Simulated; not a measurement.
# Calculations on AlN₂H₆F

Part 1: Relaxation

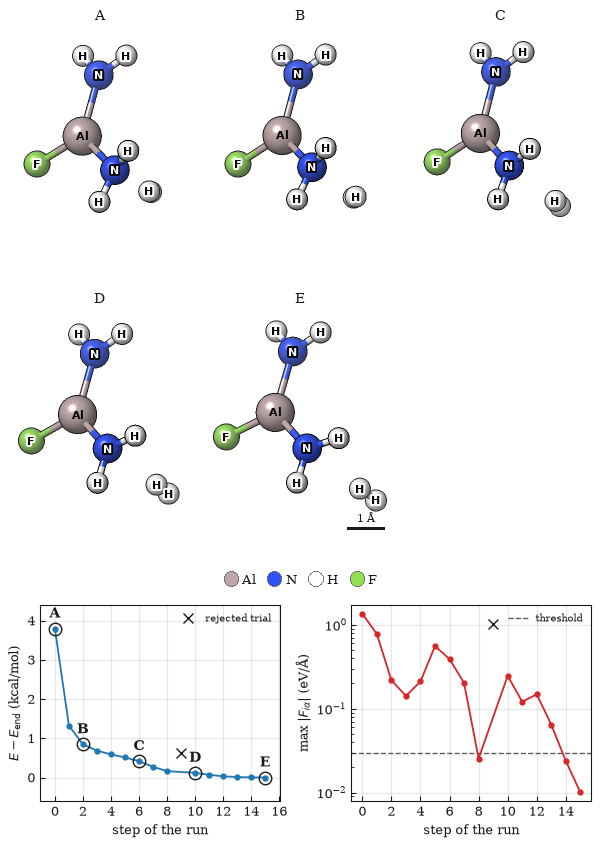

Frames of a relaxation of AlN2H6F, marked on the history of the run. A ball-and-stick model, seen from a free direction.

The run was meant to prepare an end point of a later path (reaction) calculation, from a guessed geometry; whether the relaxed structure still is that end point isn't judged here.

Theory: RKS PBE-D4/6-31G*. Settings: no spin polarisation; force threshold 0.03 eV/Å; at most 50 steps.

Describe the path.

Answer. The largest move after the best rigid fit is that of an H atom, 1.00 Å. By element the largest moves are H 1.00 Å, F 0.42 Å, Al 0.27 Å, N 0.26 Å. Some distances before and after: Al–N 1.875 → 1.784 Å, H–H 0.717 → 0.755 Å. Bond angles that change, for instance: Al–N–H 118.8° → 125.3°, Al–N–H 117.6° → 124.0°. The energy falls by 3.80 kcal/mol in 14 accepted moves (15 points after the start). The largest force component goes from 1.4 to 0.01 eV/Å. The line search rejected the trial step at point 9 of the run, counted from 0. The forces were under the threshold at step 8 (counted from 0), but the run went on from there. From step 0 to 2: an H atom moves most (0.29 Å), energy −2.95 kcal/mol. From step 2 to 6: an H atom moves most (0.28 Å), energy −0.43 kcal/mol. From step 6 to 10: an H atom moves most (0.30 Å), energy −0.30 kcal/mol. From step 10 to 15: an H atom moves most (0.33 Å), energy −0.12 kcal/mol.

| step | E − E(0), kcal/mol | largest force component, eV/Å | note |
| --- | --- | --- | --- |
| 0 | 0.00 | 1.3580 |  |
| 1 | -2.47 | 0.7749 |  |
| 2 | -2.95 | 0.2183 |  |
| 3 | -3.11 | 0.1418 |  |
| 4 | -3.21 | 0.2109 |  |
| 5 | -3.29 | 0.5585 |  |
| 6 | -3.38 | 0.3907 |  |
| 7 | -3.52 | 0.2024 |  |
| 8 | -3.64 | 0.0254 |  |
| 9 | -3.18 | 1.0146 | rejected |
| 10 | -3.68 | 0.2465 |  |
| 11 | -3.73 | 0.1209 |  |
| 12 | -3.77 | 0.1484 |  |
| 13 | -3.79 | 0.0644 |  |
| 14 | -3.79 | 0.0238 |  |
| 15 | -3.80 | 0.0100 |  |

Limits of the set-up: the start holds two separate molecules, 2.3 Å apart at their closest, whose relative position is a soft coordinate.

Part 2: Relaxation

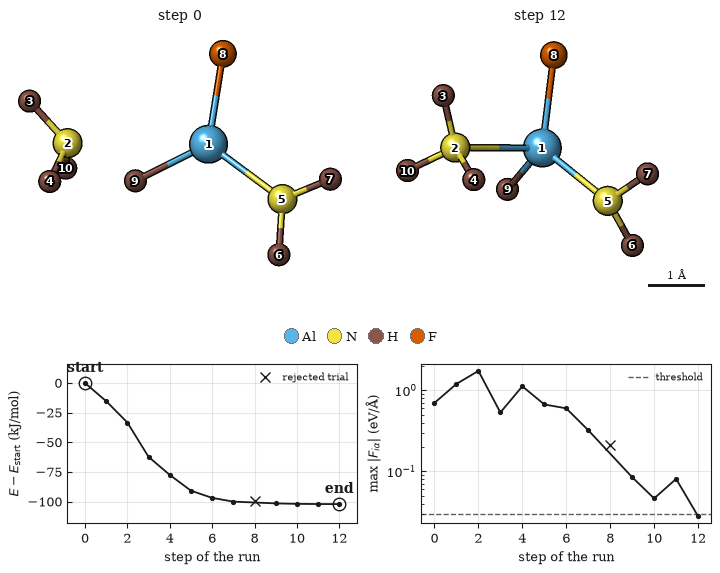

First and last geometry of a relaxation of AlN2H6F, with the history of the run. The picture is a ball-and-stick view, seen at a tilt.

The run was meant to prepare an end point of a later path (reaction) calculation, from a guessed geometry; whether the relaxed structure still is that end point isn't judged here.

The calculation used RKS PBE-D4/6-31G* in the program.

The input:
```yaml
crystal:
  periodic: [false, false, false]
  atoms:
    - { symbol: Al, position_ang: [0.157998, -0.507853, -0.517541] }
    - { symbol: "N", position_ang: [0.039321, -0.159027, 2.562969] }
    - { symbol: H, position_ang: [-0.836055, -0.053785, 3.08633] }
    - { symbol: H, position_ang: [0.805616, -0.116105, 3.242629] }
    - { symbol: "N", position_ang: [1.692544, 0.006157, -1.266494] }
    - { symbol: H, position_ang: [2.594602, -0.418526, -1.053374] }
    - { symbol: H, position_ang: [1.818905, 0.835656, -1.845358] }
    - { symbol: F, position_ang: [-1.258321, 0.243728, -0.999522] }
    - { symbol: H, position_ang: [0.087935, -1.781313, 0.404643] }
    - { symbol: H, position_ang: [0.038354, -1.12123, 2.157118] }
basis:
  gaussian: { orbitals: "6-31G*" }
hamiltonian:
  xc: pbe
  dispersion: d4
relax:
  f_tol: 0.03
  max_steps: 50
```

Launched with:
```bash
dft run input.yaml --threads 1 --pin off --max-ram 2048MiB --backend cpu --events-out ev --progress --plain --runs-dir out
```

### What do the curves and the structures tell?

It converged. Over 11 accepted moves (12 points after the start) the energy falls by 102.0 kJ/mol. The largest force component goes from 0.7 to 0.028 eV/Å. The line search rejected the trial step at point 8 of the run, counted from 0. H4 moves most after the best rigid fit: 1.19 Å. Largest moves by element: H 1.19 Å, N 0.77 Å, F 0.57 Å, Al 0.48 Å. Near-neighbour distances that change, for instance: Al1–N2 3.102 → 2.070 Å, Al1–N5 1.783 → 1.831 Å, Al1–H9 1.574 → 1.612 Å, Al1–F8 1.674 → 1.696 Å. New bonds form, among them: Al1–N2 (3.10 → 2.07 Å). Bond angles that change, for instance: Al1–N5–H6 123.6° → 117.1°, Al1–N5–H7 125.4° → 119.9°, N5–Al1–H9 121.2° → 116.9°.

Part 3: Path

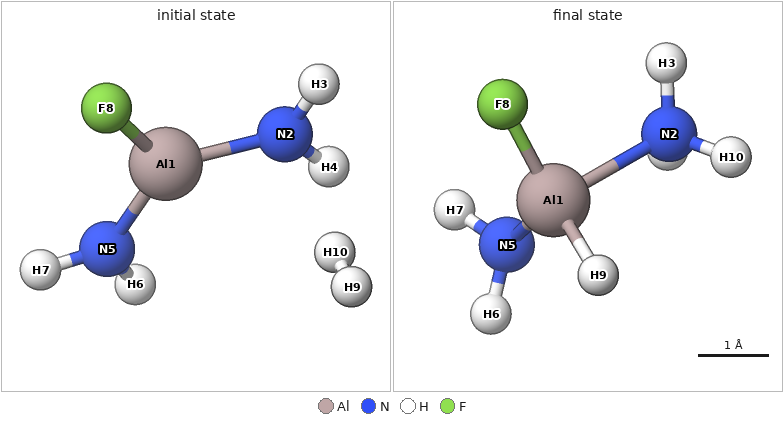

The two relaxed end points of a path for AlN$_{2}$H$_{6}$F, made up at the start of AlN₂H₄F and H2. The picture is a ball-and-stick view, seen at a tilt.

The calculation used RKS PBE-D4/6-31G* in the program.

Set-up: 7 movable images; climbing image; force threshold 0.05 eV/Å; iteration limit 60.

Start:
```xyz
10

Al    0.1749    0.3784    0.0871
N     0.1363    0.0983    1.8484
H    -0.7191    0.0446    2.3983
H     0.9513   -0.0698    2.4350
N     1.6917    0.5305   -0.8334
H     2.6279    0.5097   -0.4348
H     1.7339    0.6296   -1.8458
F    -1.2778    0.5225   -0.7268
H    -0.1101   -3.2329    1.3819
H    -0.0682   -2.4832    1.4615
```

End:
```xyz
10

Al    0.1454   -0.7044   -0.1035
N     0.0674   -0.3582    1.9359
H    -0.7311    0.2289    2.2074
H     0.9394    0.1507    2.1369
N     1.6979    0.2049   -0.4460
H     2.4211   -0.2909   -0.9725
H     1.6590    1.1607   -0.8097
F    -1.3157    0.0626   -0.4933
H     0.2090   -2.3128   -0.1874
H     0.0485   -1.2138    2.5035
```

**Predict the minimum-energy path and its barrier.**

Forward barrier 15.8 kcal/mol, backward barrier 31.3 kcal/mol, with image 5 at the top; the reaction energy is −15.5 kcal/mol. Breaking: H9–H10 (0.76 → 1.02 at the top → 2.91 Å). Forming: Al1–H9 (3.85 → 1.86 at the top → 1.61 Å), N2–H10 (2.62 → 1.42 at the top → 1.03 Å). The band converged in 20 iterations. The largest component of the band force went from 16 to 0.031 eV/Å. The climbing image converged on the top of the path. Its vibrational analysis gives one imaginary mode (1108i cm⁻¹), as a transition state must have.

Energies of the converged images:

```tsv
image	path (Å)	E (kcal/mol)
0	0.00	0.0
1	0.54	0.1
2	1.08	0.3
3	1.62	1.2
4	2.16	6.0
5	2.71	15.8
6	3.52	-8.0
7	4.34	-13.9
8	5.16	-15.5
```

The geometry at the top of the path:

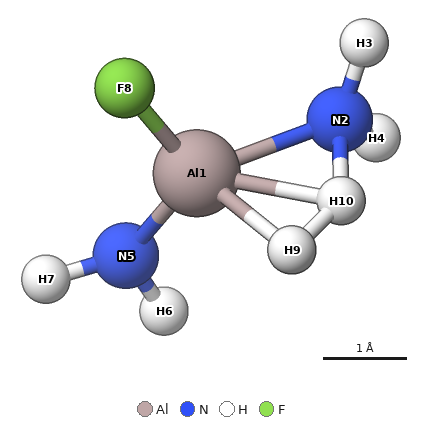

Limits of the set-up: the start holds two separate molecules, 2.6 Å apart at their closest, whose relative position is a soft coordinate.

Wall time of the runs: PBE-D4/6-31G* relaxation (2 runs, 10 atoms), 36 to 42 s each; PBE-D4/6-31G* vibrational analysis, 93 s; PBE-D4/6-31G* path search (10 atoms), 5.2 min. They ran on one thread of Arm Neoverse V1. Each time covers all that its run computed. The hosts were shared with other jobs. The program was a development build.
